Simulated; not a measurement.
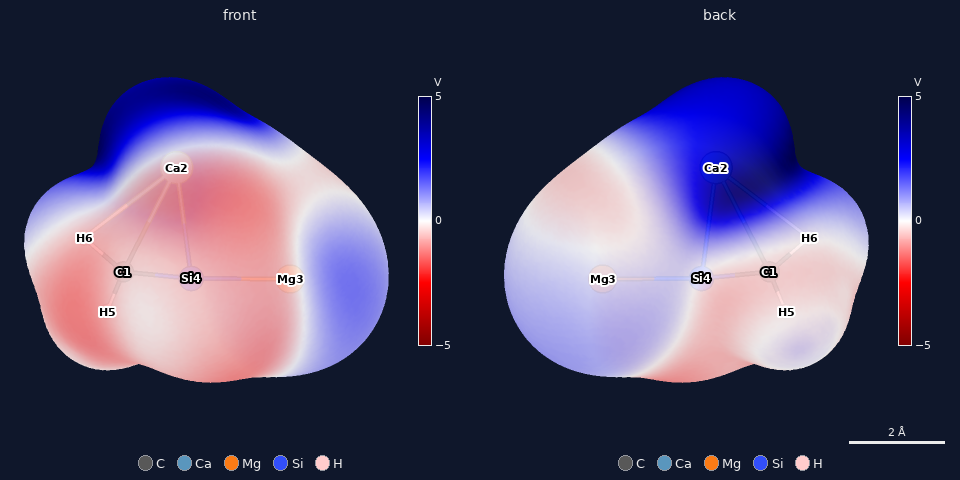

Figure. CH₂CaMgSi. The molecular electrostatic potential painted on the density surface at 0.002 e/bohr³, seen from the front and from behind; red is negative and blue positive.

Geometry: r2SCAN-D4/def2-SVP.

Computed with an electronic-structure code, isolated molecule in a Gaussian basis; Kohn-Sham density functional theory, functional PBE0.

| atom | x (Å) | y (Å) | z (Å) |
| --- | --- | --- | --- |
| C | -0.8509 | -0.3903 | -1.0359 |
| Ca | 1.2665 | 0.9161 | -1.1844 |
| Mg | 1.1559 | -0.3777 | 1.9113 |
| Si | -0.9282 | 0.5905 | 0.4978 |
| H | -1.1428 | -1.4531 | -1.0764 |
| H | -0.9284 | 0.0607 | -2.0485 |

Describe the electrostatic potential map.

Answer. The most negative region (about −1.3 V) lies over C1, the most positive (about +4.8 V) over Ca2.

How polar is the molecule by this calculation?

Answer. Its dipole moment is 4.67 D.

The run behind this (6 atoms in its input) took 8.4 s of wall time on one thread of Intel Xeon Platinum 8375C (Ice Lake). The host was shared with other jobs. The program was a development build.
